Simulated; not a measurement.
## Electronic structure of AlBrCl3H in real space

The calculation's input:

```
crystal:
  periodic: [false, false, false]
  atoms:
    - {symbol: Al, position_ang: [-0.344247, 0.426436, -0.266135]}
    - {symbol: Cl, position_ang: [1.767834, -0.281941, -0.547452]}
    - {symbol: Cl, position_ang: [-1.566758, -0.098858, -1.864587]}
    - {symbol: Cl, position_ang: [-0.428106, 2.333269, 0.559978]}
    - {symbol: H, position_ang: [0.993469, -1.092127, 0.628924]}
    - {symbol: Br, position_ang: [-0.422293, -1.286878, 1.489173]}
basis:
  gaussian: {orbitals: def2-TZVPP}
hamiltonian: {xc: pbe0, dispersion: d4}
output: {orbitals: {seedname: orbitals}}
```

Command:

```sh
dft run in.yaml --threads 8 --pin off --events-out ev --progress --plain --max-ram 19148MiB
```

A transition-state structure; geometry: PBE0-D4/def2-TZVP.

Level of theory: RKS PBE0-D4/def2-TZVPP.

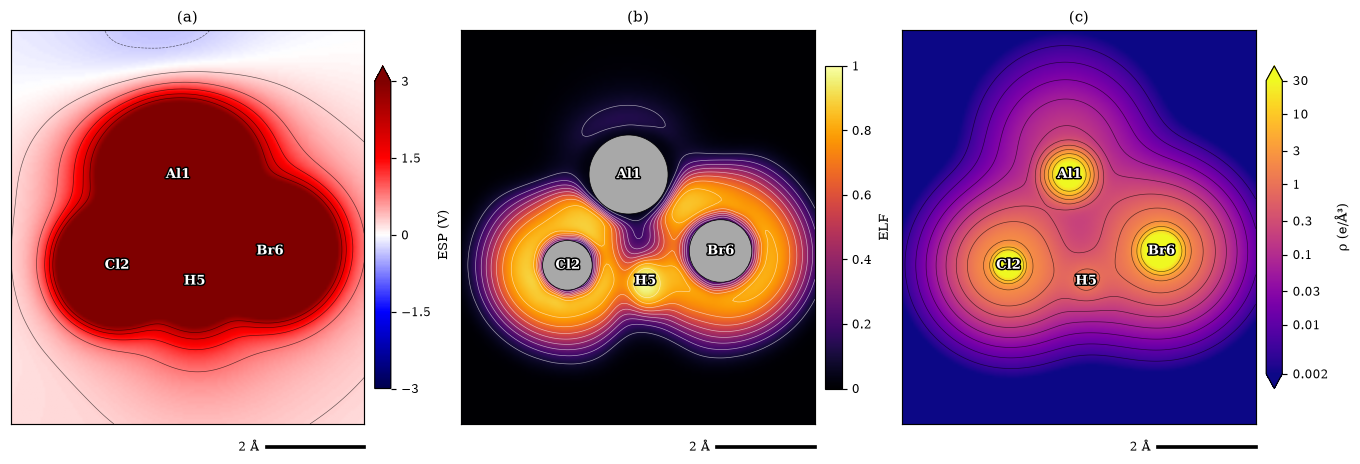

Figure 1. (a) electrostatic potential; (b) ELF; (c) electron density on the plane of atoms Cl2, Al1 and Br6. Grey discs cover the atomic cores in the ELF map.

> What does the map show?

The section cuts through Al, Cl, H and Br sites.
Al–Br (2.45 Å): ρ at the midpoint is about 0.47 e/Å³; the ELF peaks at about 0.85 in the valence shell of Br, 1.1 Å from its nucleus, and is about 0.80 at the midpoint.
Cl–H (1.62 Å): ρ is about 1.2 e/Å³ halfway; the ELF climbs to about 0.95 towards the hydrogen, as it does in any bond to H.
Al–Cl (2.25 Å): ρ at the midpoint is about 0.57 e/Å³; the ELF peaks at about 0.90 in the valence shell of Cl, 0.8 Å from its nucleus, and is about 0.85 at the midpoint.
Br–H (1.67 Å): ρ is about 1.2 e/Å³ halfway; the ELF climbs to about 0.95 towards the hydrogen.
The ELF also peaks beside Cl2 and Br6, away from the bonds: lone-pair regions.
In this plane, outside the dense part of the molecule, the potential is most negative (−0.3 V) near Cl3, which lies off the plane.

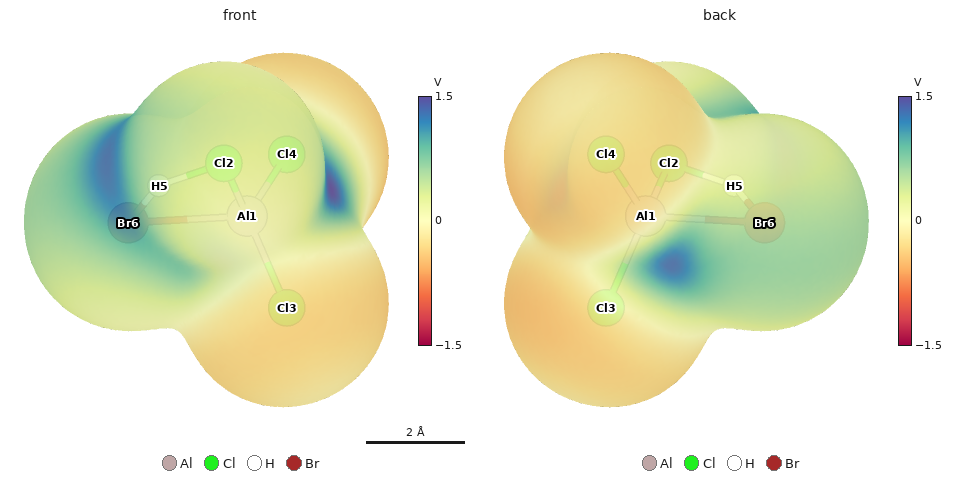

Figure 2. The molecular electrostatic potential painted on the density surface at 0.001 e/bohr³, seen from the front and from behind; the colour scale runs from red (negative) to blue (positive).

> Describe the electrostatic potential map.

The most negative region (about −0.5 V, or −12 kcal/mol for a unit charge) lies over Cl3 and Cl4, the most positive (about +1.3 V, or +30 kcal/mol for a unit charge) over Al1 and H5.

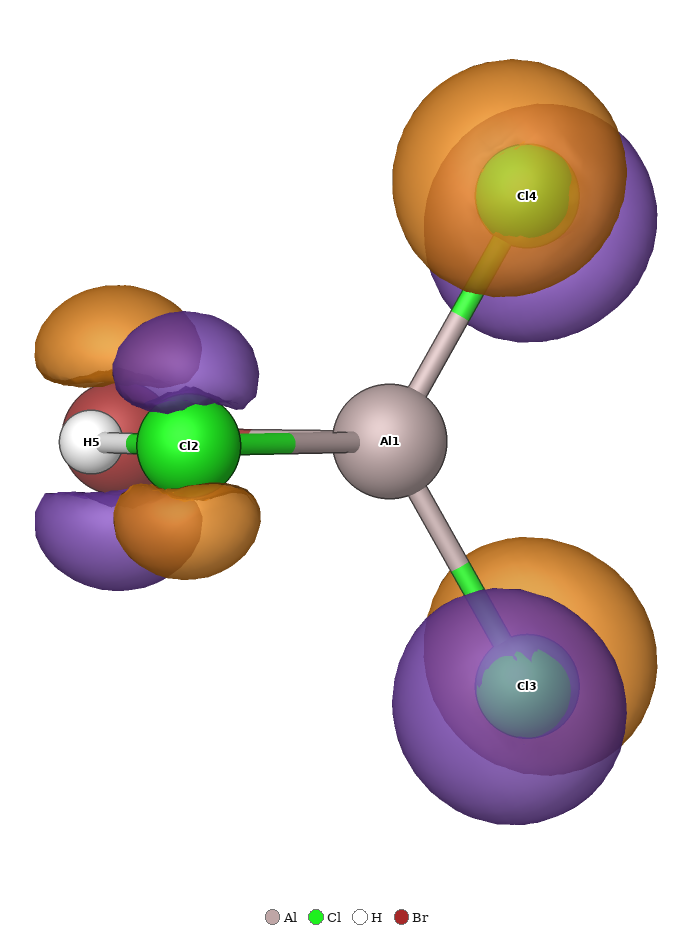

Figure 3. The HOMO−1 at ±0.15 Å⁻³ᐟ² (orange and purple are the two phases), seen across its widest extent.

> Where does this orbital lie, and at what energy?

By Hirshfeld shares it lies mainly on Cl3 (about 35 %), Cl4 (about 35 %), Br6 (about 15 %) and Cl2 (about 10 %); largely a combination of lone pairs on Cl3, Cl4, Br6 and Cl2. Its energy is −9.30 eV.

Timing: the PBE0-D4/def2-TZVPP run behind this (6 atoms in its input) took 5.5 s of wall time on 8 threads of Arm Neoverse V1. The host was shared with other jobs. The program was a development build.
